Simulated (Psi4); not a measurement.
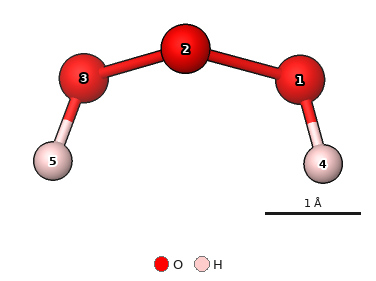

Figure 1. The structure as given in the input (ball-and-stick view, seen on its broad side; atoms are numbered from 1 in the order of the input). Bond lengths as drawn: H–O 0.97 Å and O–O 1.39 Å.

# H$_{2}$O$_{3}$: property calculation (part 1 of 2)

- system: H$_{2}$O$_{3}$, SMILES OOO
- method: CASSCF/6-311+G**, RHF (Psi4 1.11)

The geometry comes from this level: GFN2-xTB.

What the program printed
```
=> Loading Basis Set <=

    Name: 6-311+G**
    Role: ORBITAL
    Keyword: BASIS

         ---------------------------------------------------------
                                   SCF
                              RHF Reference
                        1 Threads,   1525 MiB Core
         ---------------------------------------------------------

  ==> Geometry <==

    Molecular point group: c1
    Full point group: C1

    Geometry (in Angstrom), charge = 0, multiplicity = 1:

       Center              X                  Y                   Z               Mass
    ------------   -----------------  -----------------  -----------------  -----------------
         O           -1.003616762387    -0.453341088388    -0.399003895232    15.994914619570
         O           -0.146626762387     0.190278911612     0.485966104768    15.994914619570
         O            1.156833237613     0.182578911612     0.000876104768    15.994914619570
         H           -1.398326762387     0.237848911612    -0.957213895232     1.007825032230
         H            1.293743237613     1.039478911612    -0.436843895232     1.007825032230

  Running in c1 symmetry.

  Rotational constants: A =      1.97183  B =      0.35458  C =      0.31859 [cm^-1]
  Rotational constants: A =  59113.88536  B =  10629.92024  C =   9551.09258 [MHz]
  Nuclear repulsion =   79.947325903198717

  Charge       = 0
  Multiplicity = 1
  Electrons    = 26
  Nalpha       = 13
  Nbeta        = 13

  ==> Algorithm <==

  SCF Algorithm Type is DF.
  DIIS enabled.
  MOM disabled.
  Fractional occupation disabled.
  Guess Type is SAD.
  Energy threshold   = 1.00e-08
  Density threshold  = 1.00e-08
  Integral threshold = 1.00e-12

  ==> Primary Basis <==

  Basis Set: 6-311+G**
    Blend: 6-311+G**
    Number of shells: 38
    Number of basis functions: 78
    Number of Cartesian functions: 81
    Spherical Harmonics?: true
    Max angular momentum: 2

   => Loading Basis Set <=

    Name: (6-311+G** AUX)
    Role: JKFIT
    Keyword: DF_BASIS_SCF

  ==> Integral Setup <==

  DFHelper Memory: AOs need 0.019 GiB; user supplied 1.118 GiB.
  SCF_SUBTYPE=INCORE selected. In-core MEM_DF algorithm will be used.
  Using in-core AOs.

  ==> MemDFJK: Density-Fitted J/K Matrices <==

    J tasked:                   Yes
    K tasked:                   Yes
    wK tasked:                   No
    Memory [MiB]:              1144
    Algorithm:                 Core
    Schwarz Cutoff:           1E-12
    Mask sparsity (%):       0.5260
    Fitting Condition:        1E-10

   => Auxiliary Basis Set <=

  Basis Set: (6-311+G** AUX)
    Blend: HEAVY-AUG-CC-PVTZ-JKFIT
    Number of shells: 110
    Number of basis functions: 372
    Number of Cartesian functions: 463
    Spherical Harmonics?: true
    Max angular momentum: 4

  Minimum eigenvalue in the overlap matrix is 8.3523788604E-04.
  Reciprocal condition number of the overlap matrix is 1.2641574682E-04.
    Using symmetric orthogonalization.

  ==> Pre-Iterations <==

  SCF Guess: Superposition of Atomic Densities via on-the-fly atomic UHF (no occupation information).

   -------------------------
    Irrep   Nso     Nmo
   -------------------------
     A         78      78
   -------------------------
    Total      78      78
   -------------------------

  ==> Iterations <==

                           Total Energy        Delta E     RMS |[F,P]|

   @DF-RHF iter SAD:  -224.67911553515538   -2.24679e+02   0.00000e+00
   @DF-RHF iter   1:  -225.52215867968687   -8.43043e-01   5.78422e-03 ADIIS/DIIS
   @DF-RHF iter   2:  -225.58599803036944   -6.38394e-02   3.22229e-03 ADIIS/DIIS
   @DF-RHF iter   3:  -225.60446248585359   -1.84645e-02   7.97548e-04 ADIIS/DIIS
   @DF-RHF iter   4:  -225.60625146203100   -1.78898e-03   2.01319e-04 ADIIS/DIIS
   @DF-RHF iter   5:  -225.60644105147335   -1.89589e-04   5.23453e-05 DIIS
   @DF-RHF iter   6:  -225.60645857239518   -1.75209e-05   2.34905e-05 DIIS
   @DF-RHF iter   7:  -225.60646296669549   -4.39430e-06   7.09243e-06 DIIS
   @DF-RHF iter   8:  -225.60646355458107   -5.87886e-07   2.10717e-06 DIIS
   @DF-RHF iter   9:  -225.60646360761305   -5.30320e-08   6.44819e-07 DIIS
   @DF-RHF iter  10:  -225.60646361222848   -4.61543e-09   2.45178e-07 DIIS
   @DF-RHF iter  11:  -225.60646361254595   -3.17470e-10   8.38878e-08 DIIS
   @DF-RHF iter  12:  -225.60646361259001   -4.40536e-11   2.02441e-08 DIIS
   @DF-RHF iter  13:  -225.60646361259379   -3.78009e-12   4.64077e-09 DIIS
  Energy and wave function converged.

  ==> Post-Iterations <==

    Orbital Energies [Eh]
    ---------------------

    Doubly Occupied:

       1A    -20.703235     2A    -20.648407     3A    -20.648364
       4A     -1.578579     5A     -1.386448     6A     -1.143820
       7A     -0.770003     8A     -0.760842     9A     -0.691275
      10A     -0.633241    11A     -0.527330    12A     -0.516659
      13A     -0.496239

    Virtual:

      14A      0.119091    15A      0.141116    16A      0.166969
      17A      0.220577    18A      0.242625    19A      0.248038
      20A      0.265973    21A      0.271376    22A      0.301727
      23A      0.321830    24A      0.324440    25A      0.335115
      26A      0.379222    27A      0.398946    28A      0.459295
      29A      0.512126    30A      0.630610    31A      0.675511
      32A      1.155326    33A      1.158618    34A      1.191415
      35A      1.215021    36A      1.218057    37A      1.250374
      38A      1.266277    39A      1.297785    40A      1.325359
      41A      1.530216    42A      1.607618    43A      1.640949
      44A      1.669711    45A      1.762116    46A      1.840496
      47A      1.995357    48A      2.269366    49A      2.295776
      50A      2.678243    51A      2.704075    52A      2.833946
      53A      2.921990    54A      2.932212    55A      2.997236
      56A      3.019617    57A      3.232210    58A      3.438191
      59A      3.446993    60A      3.651732    61A      3.743476
      62A      3.764660    63A      4.040303    64A      4.156773
      65A      4.204236    66A      4.264736    67A      5.274008
      68A      5.291693    69A      5.430872    70A      5.460721
      71A      5.489153    72A      5.879882    73A      5.920865
      74A      6.159871    75A      6.511057    76A     51.446357
      77A     51.462874    78A     51.522532

    Final Occupation by Irrep:
              A
    DOCC [    13 ]
    NA   [    13 ]
    NB   [    13 ]

  @DF-RHF Final Energy:  -225.60646361259379

   => Energetics <=

    Nuclear Repulsion Energy =             79.9473259031987169
    One-Electron Energy =                -470.0986958113873015
    Two-Electron Energy =                 164.5449062955948136
    Total Energy =                       -225.6064636125937852

Computation Completed

Properties will be evaluated at   0.000000,   0.000000,   0.000000 [a0]

Properties computed using the SCF density matrix

 Multipole Moments:

 ------------------------------------------------------------------------------------
     Multipole            Electronic (a.u.)      Nuclear  (a.u.)        Total (a.u.)
 ------------------------------------------------------------------------------------

 L = 1.  Multiply by 2.5417464519 to convert [e a0] to [Debye]
 Dipole X            :         -0.0761004           -0.0980122           -0.1741126
 Dipole Y            :         -0.0392497            1.1970691            1.1578194
 Dipole Z            :          0.4590183           -1.3064646           -0.8474463
 Magnitude           :                                                    1.4453464

 ------------------------------------------------------------------------------------

	total time  =          2 seconds =       0.03 minutes
  Constructing Basis Sets for MCSCF...

   => Loading Basis Set <=

    Name: (6-311+G** AUX)
    Role: JKFIT
    Keyword: DF_BASIS_SCF

         ---------------------------------------------------------
                Multi-Configurational Self-Consistent Field
                            (a 'D E T C I' module)

         ---------------------------------------------------------

   ==> Parameters <==

    EX LEVEL       =        4      H0 BLOCKSIZE  =     1000
    VAL EX LEVEL   =        0      H0 GUESS SIZE =     1000
    H0COUPLINGSIZE =        0      H0 COUPLING   =       NO
    MAXITER        =       12      NUM PRINT     =       20
    NUM ROOTS      =        1      ICORE         =        1
    PRINT LVL      =        1      FCI           =      YES
    R CONV         = 1.00e-07      MIXED         =      YES
    E CONV         = 1.00e-06      MIXED4        =      YES
    R4S            =       NO      REPL OTF      =       NO
    DIAG METHOD    =      SEM      FOLLOW ROOT   =        0
    PRECONDITIONER = DAVIDSON      UPDATE        = DAVIDSON
    S              =   0.0000      Ms0           =      YES
    GUESS VECTOR   =  H0BLOCK      OPENTYPE      =     NONE
    COLLAPSE SIZE  =        1      HD AVG        = EVANGELISTI
    MAX NUM VECS   =       13      REF SYM       =     AUTO
    IOPEN        =       NO

    EX ALLOW       =  1  1  1  1
    STATE AVERAGE  =  0(1.00)

   ==> CI Orbital and Space information <==

   ------------------------------------
               Space    Total     A
   ------------------------------------
                 Nso       78    78
                 Nmo       78    78
               Ndocc       13    13
               Nsocc        0     0
   ------------------------------------
               MCSCF Spaces
   ------------------------------------
         Frozen DOCC        0     0
     Restricted DOCC       11    11
              Active        4     4
     Restricted UOCC       63    63
         Frozen UOCC        0     0
   ------------------------------------

   ==> Setting up CI strings <==

    There are 6 alpha and 6 beta strings
    The CI space requires 36 (3.60E+01) determinants and 1 blocks

   ==> Setting up DF-MCSCF integrals <==

  DFHelper Memory: AOs need 0.019 GiB; user supplied 1.192 GiB.
  SCF_SUBTYPE=INCORE selected. In-core MEM_DF algorithm will be used.
  Using in-core AOs.

  ==> MemDFJK: Density-Fitted J/K Matrices <==

    J tasked:                   Yes
    K tasked:                   Yes
    wK tasked:                   No
    Memory [MiB]:              1220
    Algorithm:                 Core
    Schwarz Cutoff:           1E-12
    Mask sparsity (%):       0.5260
    Fitting Condition:        1E-10

   => Auxiliary Basis Set <=

  Basis Set: (6-311+G** AUX)
    Blend: HEAVY-AUG-CC-PVTZ-JKFIT
    Number of shells: 110
    Number of basis functions: 372
    Number of Cartesian functions: 463
    Spherical Harmonics?: true
    Max angular momentum: 4

  DFHelper Memory: AOs need 0.019 GiB; user supplied 1.192 GiB.
  SCF_SUBTYPE=INCORE selected. In-core MEM_DF algorithm will be used.
  Using in-core AOs.

   ==> Starting DF-MCSCF iterations <==
```

Run time: the Psi4 run behind this (5 atoms in its input) took 8.1 s of wall time on one thread of AMD EPYC 7R43 (Zen 3). The host was shared with other jobs.
